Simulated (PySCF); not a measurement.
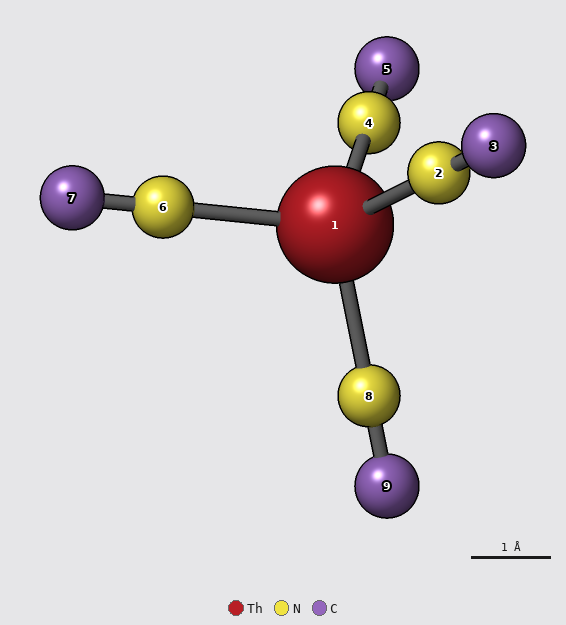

*The structure as given in the input (ball-and-stick view, seen at a tilt; atoms are numbered from 1 in the order of the input). Sticks mark near contacts.*

Bond lengths as drawn: C–N 1.20 Å and N–Th 2.28 Å.

## C4N4Th: single-point calculation

- system: C4N4Th (Th(NC)4)
- method: RKS PBE, Th Stuttgart RSC 1997 with ECP60, N def2-SVP, C def2-SVP; non-relativistic Hamiltonian with a scalar-relativistic core potential; density fitting (PySCF 2.14.0)

It belongs to a series of runs on one base structure; here: finer grid at the relaxed geometry.

The input
```python
mol = gto.M(atom='''
Th     0.00000     0.00000    -0.00000
N      1.31765     1.31765     1.31765
C      2.01217     2.01217     2.01217
N     -1.31765    -1.31765     1.31765
C     -2.01217    -2.01217     2.01217
N      1.31765    -1.31765    -1.31765
C      2.01217    -2.01217    -2.01217
N     -1.31765     1.31765    -1.31765
C     -2.01217     2.01217    -2.01217''',
    basis={'Th': 'Stuttgart RSC 1997', 'N': 'def2-SVP', 'C': 'def2-SVP'},
    ecp={'Th': 'Stuttgart RSC 1997'},
    charge=0, spin=0)
mf = dft.RKS(mol, xc='PBE')
mf.grids.atom_grid = (75, 302)  # f atoms: at least (60, 302), unpruned
mf = mf.density_fit()  # Th AutoAux, N def2-universal-JKFIT, C def2-universal-JKFIT
mf.conv_tol = 1e-09; mf.max_cycle = 55
mf.kernel(dm0)
```

The script is an equivalent of the set-up of the self-consistent field. The run itself was carried out by a driver, which started from the orbitals of the step before it where there was one and computed the further properties.

Command:
```bash
OMP_NUM_THREADS=4 python <driver script>
```

Output
```
init E= -778.386411325121
  HOMO = -0.286463264645005  LUMO = -0.163723519681432  gap/eV = 3.33992
cycle= 1 E= -778.386411321501  delta_E= 3.62e-09  |g|= 0.000168  |ddm|= 0.00614
  HOMO = -0.286460202559547  LUMO = -0.163707801919692  gap/eV = 3.34026
cycle= 2 E= -778.386411281357  delta_E= 4.01e-08  |g|= 0.000463  |ddm|= 0.000762
  HOMO = -0.286463388912092  LUMO = -0.163708549775772  gap/eV = 3.34033
cycle= 3 E= -778.38641132605  delta_E= -4.47e-08  |g|= 7.33e-05  |ddm|= 0.000393
  HOMO = -0.286461978804473  LUMO = -0.163716050886853  gap/eV = 3.34009
cycle= 4 E= -778.386411327497  delta_E= -1.45e-09  |g|= 6.44e-06  |ddm|= 0.000138
  HOMO = -0.286462399190979  LUMO = -0.163715976820449  gap/eV = 3.34010
cycle= 5 E= -778.386411327502  delta_E= -5.46e-12  |g|= 4.85e-07  |ddm|= 2.33e-05
  HOMO = -0.286462326887107  LUMO = -0.163716049245614  gap/eV = 3.34010
Extra cycle  E= -778.386411327505  delta_E= -2.96e-12  |g|= 1.01e-06  |ddm|= 3.59e-06
converged SCF energy = -778.386411327505
```

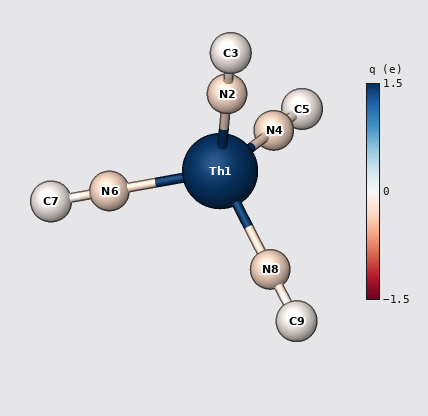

*Mulliken charges, as the colour of each atom (ball-and-stick view, seen at a tilt; atoms are numbered from 1 in the order of the input).*

By element: Th +1.46, N −0.29 and C −0.08 e.

Key numbers

| quantity | value |
| --- | --- |
| outcome | converged |
| total energy | −778.386411 hartree |
| HOMO | −7.80 eV |
| LUMO | −4.45 eV |
| largest force (length of the vector) | 0.002 eV/Å |
| dipole moment | 0.00 D |
| hardware | 4 threads of Arm Neoverse V2, 24 GiB of memory available, shared host |
| wall time | 28 s (CPU time 1.9 min) |
| peak memory | 2.1 GiB |
